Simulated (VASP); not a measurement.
# Geometry relaxation of S (part 1 of 2)

- system: S (3 atoms in the cell)
- method: Kohn-Sham DFT of a periodic cell, PBE, VASP PAW PBE potentials, recommended, no spin polarisation (VASP 6.6.1)

The structure was made by swapping elements on the sites of another compound; it need not be a known phase. It belongs to a series of runs on one base structure; here: Se type (P3_221, No. 154).

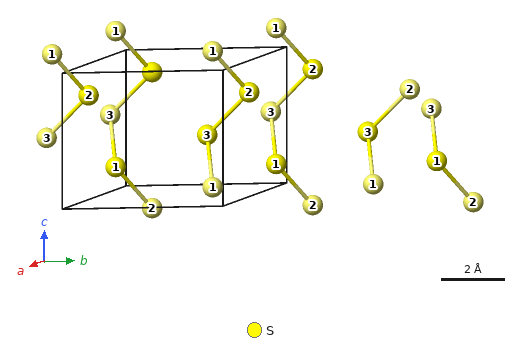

Fig. 1: The input geometry (ball-and-stick view of the cell of the calculation, repeated 1 × 2 × 1, seen slightly off an axis; neighbours outside the cell are drawn fainter; atoms are numbered from 1 in the order of the input). Near neighbours in the crystal (not all of them lie inside the picture): S has 2 S at 2.08 Å.

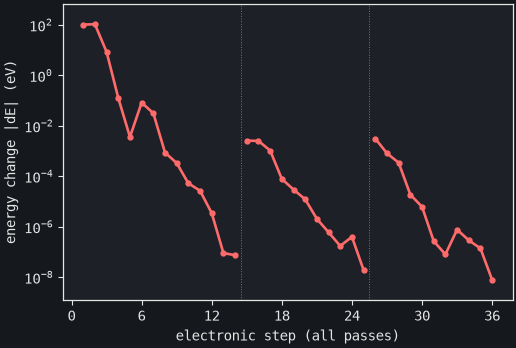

Fig. 2: Convergence of the self-consistent field: energy change |dE| against the electronic step. Each stretch between dotted lines is the SCF of one geometry step of a relaxation. The 3 ionic steps take 11 to 14 electronic steps each. The density is held fixed in the first few steps, and dE rises again when its update begins.

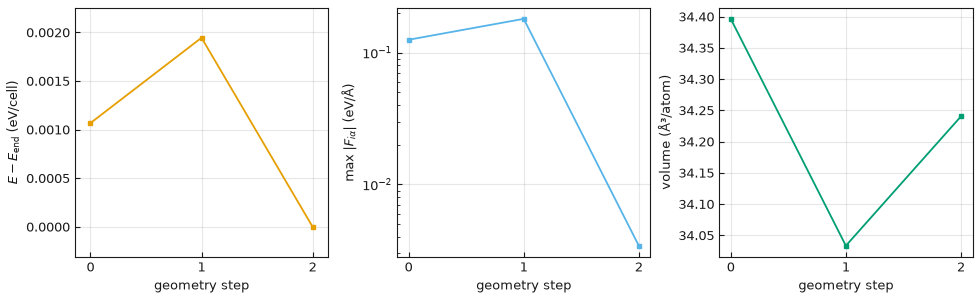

Fig. 3: Progress of the relaxation, step by step (steps are counted from 0). The atoms keep their places relative to the cell (all moves are under 0.005 Å). After 2 geometry steps the energy has fallen by 1.1 meV per cell of the calculation. Largest force component: 0.13 eV/Å at the start, 0.0034 eV/Å at the end.

These pictures come from the run below.

INCAR:
```
PREC = Accurate
ENCUT = 600
EDIFF = 1E-7
ISMEAR = 0
SIGMA = 0.02
LREAL = False
LASPH = True
NELM = 100
ALGO = Fast
ISIF = 3
LWAVE = False
LCHARG = False
GGA = PE
IBRION = 2
NSW = 100
EDIFFG = -0.01
```

KPOINTS:
```
regular mesh
0
Gamma
  6 6 6
```

POSCAR:
```
S
1.0
    5.1925310228      0.0000000000      0.0000000000
   -2.5962655114      4.4968637757      0.0000000000
    0.0000000000      0.0000000000      4.4192277764
S
3
Direct
    0.1629677755      0.0000000000      0.1666666667
    0.0000000000      0.1629677755      0.8333333333
    0.8370322245      0.8370322245      0.5000000000
```

Run as:
```bash
cat potpaw_PBE.64/S/POTCAR > POTCAR
mpirun -np 1 vasp_std > vasp.out
```

OSZICAR:
```
N       E                     dE             d eps       ncg     rms          rms(c)
DAV:   1     0.102018661556E+03    0.10202E+03   -0.75593E+03   884   0.124E+03
DAV:   2    -0.382922956795E+01   -0.10585E+03   -0.10224E+03  1289   0.194E+02
DAV:   3    -0.122725668726E+02   -0.84433E+01   -0.84011E+01  1124   0.623E+01
DAV:   4    -0.123987640598E+02   -0.12620E+00   -0.12606E+00  1029   0.934E+00
DAV:   5    -0.124023508435E+02   -0.35868E-02   -0.35861E-02  1184   0.152E+00    0.177E+01
RMM:   6    -0.123199074231E+02    0.82443E-01   -0.42484E-02   884   0.140E+00    0.107E+01
RMM:   7    -0.122885025775E+02    0.31405E-01   -0.11893E-01   893   0.230E+00    0.279E-01
RMM:   8    -0.122893682149E+02   -0.86564E-03   -0.10191E-02   884   0.916E-01    0.797E-02
RMM:   9    -0.122897004265E+02   -0.33221E-03   -0.28537E-03   976   0.427E-01    0.880E-02
RMM:  10    -0.122897528121E+02   -0.52386E-04   -0.34237E-04   934   0.155E-01    0.351E-02
RMM:  11    -0.122897793134E+02   -0.26501E-04   -0.91697E-05   896   0.843E-02    0.687E-03
RMM:  12    -0.122897827432E+02   -0.34298E-05   -0.30573E-05  1033   0.397E-02    0.683E-03
RMM:  13    -0.122897828327E+02   -0.89439E-07   -0.28857E-06   927   0.117E-02    0.421E-03
RMM:  14    -0.122897827585E+02    0.74223E-07   -0.41005E-07   639   0.494E-03
   1 F= -.12289783E+02 E0= -.12289783E+02  d E =-.122898E+02
       N       E                     dE             d eps       ncg     rms          rms(c)
DAV:   1    -0.122923548012E+02   -0.25720E-02   -0.29410E-01  1029   0.369E+00    0.906E-01
RMM:   2    -0.122898481358E+02    0.25067E-02   -0.15965E-02   884   0.100E+00    0.426E-01
RMM:   3    -0.122888083765E+02    0.10398E-02   -0.72040E-03   884   0.585E-01    0.156E-01
RMM:   4    -0.122888863066E+02   -0.77930E-04   -0.88183E-04   890   0.239E-01    0.116E-01
RMM:   5    -0.122889158866E+02   -0.29580E-04   -0.18107E-04   884   0.113E-01    0.454E-02
RMM:   6    -0.122889037749E+02    0.12112E-04   -0.65573E-05   895   0.592E-02    0.986E-03
RMM:   7    -0.122889058093E+02   -0.20344E-05   -0.16514E-05   958   0.311E-02    0.711E-03
RMM:   8    -0.122889052108E+02    0.59843E-06   -0.43572E-06   906   0.154E-02    0.877E-03
RMM:   9    -0.122889053827E+02   -0.17181E-06   -0.19194E-06   878   0.891E-03    0.169E-02
RMM:  10    -0.122889049874E+02    0.39522E-06   -0.81538E-07   884   0.642E-03    0.168E-03
RMM:  11    -0.122889050064E+02   -0.18920E-07   -0.12591E-07   577   0.287E-03
   2 F= -.12288905E+02 E0= -.12288905E+02  d E =0.877752E-03
       N       E                     dE             d eps       ncg     rms          rms(c)
DAV:   1    -0.122919889152E+02   -0.30839E-02   -0.95419E-02  1004   0.210E+00    0.507E-01
RMM:   2    -0.122911796817E+02    0.80923E-03   -0.52345E-03   884   0.576E-01    0.242E-01
RMM:   3    -0.122908372538E+02    0.34243E-03   -0.23647E-03   884   0.335E-01    0.925E-02
RMM:   4    -0.122908557769E+02   -0.18523E-04   -0.28705E-04   888   0.137E-01    0.689E-02
RMM:   5    -0.122908496172E+02    0.61596E-05   -0.60077E-05   884   0.647E-02    0.276E-02
RMM:   6    -0.122908498847E+02   -0.26751E-06   -0.21158E-05   894   0.338E-02    0.605E-03
RMM:   7    -0.122908498052E+02    0.79590E-07   -0.55144E-06   965   0.179E-02    0.436E-03
RMM:   8    -0.122908505675E+02   -0.76236E-06   -0.13813E-06   884   0.871E-03    0.576E-03
RMM:   9    -0.122908508567E+02   -0.28923E-06   -0.71402E-07   855   0.530E-03    0.113E-02
RMM:  10    -0.122908507190E+02    0.13776E-06   -0.32085E-07   708   0.394E-03    0.894E-04
RMM:  11    -0.122908507112E+02    0.77741E-08   -0.40507E-08   576   0.167E-03
   3 F= -.12290851E+02 E0= -.12290851E+02  d E =-.106795E-02
```

Parts of OUTCAR:
```
PREC = Accurate
   ENCUT = 600
   EDIFF = 1E-7
   ISMEAR = 0
   LREAL = False
   LASPH = True
   NELM = 100
   ISIF = 3
   GGA = PE
   IBRION = 2
   NSW = 100
   EDIFFG = -0.01

 ion  position               nearest neighbor table
   1  0.163  0.000  0.167-   3 2.08   2 2.08
   2  0.000  0.163  0.833-   3 2.08   1 2.08
   3  0.837  0.837  0.500-   1 2.08   2 2.08

  LATTYP: Found a hexagonal cell.
 ALAT       =     5.1925310228
 C/A-ratio  =     0.8510739285

  Lattice vectors:

 A1 = (   5.1925310228,   0.0000000000,   0.0000000000)
 A2 = (  -2.5962655114,   4.4968637757,   0.0000000000)
 A3 = (   0.0000000000,   0.0000000000,   4.4192277764)

Analysis of symmetry for initial positions (statically):
=====================================================================
 Subroutine PRICEL returns:
 Original cell was already a primitive cell.

 Routine SETGRP: Setting up the symmetry group for a
 hexagonal supercell.

 Subroutine GETGRP returns: Found  6 space group operations
 (whereof  2 operations were pure point group operations)
 out of a pool of 24 trial point group operations.

The static configuration has the point symmetry C_2 .
 The point group associated with its full space group is D_3 .

Analysis of symmetry for dynamics (positions and initial velocities):
=====================================================================
 Subroutine PRICEL returns:
 Original cell was already a primitive cell.

 Routine SETGRP: Setting up the symmetry group for a
 hexagonal supercell.

 Subroutine GETGRP returns: Found  6 space group operations
 (whereof  2 operations were pure point group operations)
 out of a pool of 24 trial point group operations.

The dynamic configuration has the point symmetry C_2 .
 The point group associated with its full space group is D_3 .

 Subroutine INISYM returns: Found  6 space group operations
 (whereof  2 operations are pure point group operations),
 and found     1 'primitive' translations

----------------------------------------------------------------------------------------

                                     Primitive cell

  volume of cell :     103.1894

  direct lattice vectors                    reciprocal lattice vectors
     5.192531023  0.000000000  0.000000000     0.192584309  0.111188603  0.000000000
    -2.596265511  4.496863776  0.000000000     0.000000000  0.222377206  0.000000000
     0.000000000  0.000000000  4.419227776     0.000000000  0.000000000  0.226283878

  length of vectors
     5.192531023  5.192531023  4.419227776     0.222377206  0.222377206  0.226283878

  position of ions in fractional coordinates (direct lattice)
     0.162967776  0.000000000  0.166666667
     0.000000000  0.162967776  0.833333333
     0.837032224  0.837032224  0.500000000

  ion indices of the primitive-cell ions
   primitive index   ion index
                 1           1
                 2           2
                 3           3

----------------------------------------------------------------------------------------

 KPOINTS: regular mesh

Automatic generation of k-mesh.
 Grid dimensions read from file:
 generate k-points for:    6    6    6

 Generating k-lattice:

  Cartesian coordinates                     Fractional coordinates (reciprocal lattice)
     0.032097385  0.018531434  0.000000000     0.166666667  0.000000000  0.000000000
     0.000000000  0.037062868  0.000000000     0.000000000  0.166666667  0.000000000
     0.000000000  0.000000000  0.037713980     0.000000000  0.000000000  0.166666667

  Length of vectors
     0.037062868  0.037062868  0.037713980

  Shift w.r.t. Gamma in fractional coordinates (k-lattice)
     0.000000000  0.000000000  0.000000000

 Subroutine IBZKPT returns following result:
 ===========================================

 Found     34 irreducible k-points:

 Following reciprocal coordinates:
            Coordinates               Weight
  0.000000  0.000000  0.000000      1.000000
  0.166667 -0.000000  0.000000      6.000000
  0.333333 -0.000000  0.000000      6.000000
  0.500000  0.000000  0.000000      3.000000
  0.166667  0.166667  0.000000      6.000000
  0.333333  0.166667  0.000000     12.000000
  0.333333  0.333333  0.000000      2.000000
  0.000000  0.000000  0.166667      2.000000
  0.166667 -0.000000  0.166667      6.000000
  0.000000  0.166667  0.166667      6.000000
  0.333333 -0.000000  0.166667      6.000000
  0.000000  0.333333  0.166667      6.000000
  0.500000  0.000000  0.166667      6.000000
  0.166667  0.166667  0.166667     12.000000
  0.333333  0.166667  0.166667     12.000000
 -0.166667  0.500000  0.166667     12.000000
  0.333333  0.333333  0.166667      4.000000
  0.000000  0.000000  0.333333      2.000000
  0.166667 -0.000000  0.333333      6.000000
  0.000000  0.166667  0.333333      6.000000
  0.333333 -0.000000  0.333333      6.000000
  0.000000  0.333333  0.333333      6.000000
  0.500000  0.000000  0.333333      6.000000
  0.166667  0.166667  0.333333     12.000000
 [... further k-points ...]
   k-points           NKPTS =     34   k-points in BZ     NKDIM =     34   number of bands    NBANDS=     13
   number of dos      NEDOS =    301   number of ions     NIONS =      3
   total plane-waves  NPLWV =  63504
   dimension x,y,z NGX =    42 NGY =   42 NGZ =   36
   dimension x,y,z NGXF=    84 NGYF=   84 NGZF=   72
   ions per type =               3
   NGX,Y,Z   is equivalent  to a cutoff of  13.45, 13.45, 13.54 a.u.
   NGXF,Y,Z  is equivalent  to a cutoff of  26.89, 26.89, 27.09 a.u.
 SYSTEM =  unknown system
   PREC   = accura    normal or accurate (medium, high low for compatibility)
   ISTART =      0    job   : 0-new  1-cont  2-samecut
   ICHARG =      2    charge: 1-file 2-atom 10-const
   ISPIN  =      1    spin polarized calculation?
   LNONCOLLINEAR =      F non collinear calculations
   LSORBIT =      F    spin-orbit coupling
   LASPH  =      T    aspherical Exc in radial PAW
   ENCUT  =  600.0 eV  44.10 Ry    6.64 a.u.  10.37 10.37  8.83*2*pi/ulx,y,z
   NELM   =    100;   NELMIN=  2; NELMDL= -5     # of ELM steps
   EDIFF  = 0.1E-06   stopping-criterion for ELM
   LREAL  =      F    real-space projection
   EDIFFG = -.1E-01   stopping-criterion for IOM
   NSW    =    100    number of steps for IOM
   IBRION =      2    ionic relax: 0-MD 1-quasi-New 2-CG
   NFREE  =      1    steps in history (QN), initial steepest desc. (CG)
   ISIF   =      3    stress and relaxation
   ISYM   =      2    0-nonsym 1-usesym 2-fastsym
   POTIM  = 0.5000    time-step for ionic-motion
   TEBEG  =    0.0;   TEEND  =   0.0 temperature during run
   PSTRESS=    0.0 pullay stress
   NELECT =      18.0000    total number of electrons
   NUPDOWN=      -1.0000    fix difference up-down
   EMIN   =  10.00;   EMAX   =-10.00  energy-range for DOS
   EFERMI =   0.00;   METHOD = LEGACY
   ISMEAR =     0;   SIGMA  =   0.02  broadening in eV -4-tet -1-fermi 0-gaus
   EFERMI_NEDOS =   21; number of points for ismear=-14 and -15
   IALGO  =     68    algorithm
   IMIX   =      4    mixing-type and parameters
     AMIX     =   0.40;   BMIX     =  1.00
     AMIX_MAG =   1.60;   BMIX_MAG =  1.00
  volume/ion in A,a.u.               =      34.40       232.12
  Fermi-wavevector in a.u.,A,eV,Ry     =   0.914718  1.728567 11.384119  0.836709
  Thomas-Fermi vector in A             =   2.039377
   LORBIT       =      0    0 simple, 1 ext, 2 COOP (PROOUT), +10 PAW based schemes
   GGA     = PE    functional components
   LHFCALC =     F    Hartree Fock is set to
   AEXX    =    0.0000 exact exchange contribution
   IVDW    =     0    specifies the selected vdW correction
   LEPSILON=     F    determine dielectric tensor
   LRPA    =     F    only Hartree local field effects (RPA)
 conjugate gradient relaxation of ions
 non-spin polarized calculation
 RMM-DIIS sequential band-by-band and
 Gauss-broadening in eV      SIGMA  =   0.02
  energy-cutoff  :      600.00
  volume of cell :      103.19
 maximum number of plane-waves:      3491
 NGX is ok and might be reduce to    42
   NGX = 21   NGY = 21   NGZ = 17
```

Timing: the PBE cell relaxation behind this (3 atoms in its input) needed 96 s (wall time) on one MPI rank of Intel Xeon Platinum 8488C (Sapphire Rapids). The host was shared with other jobs.
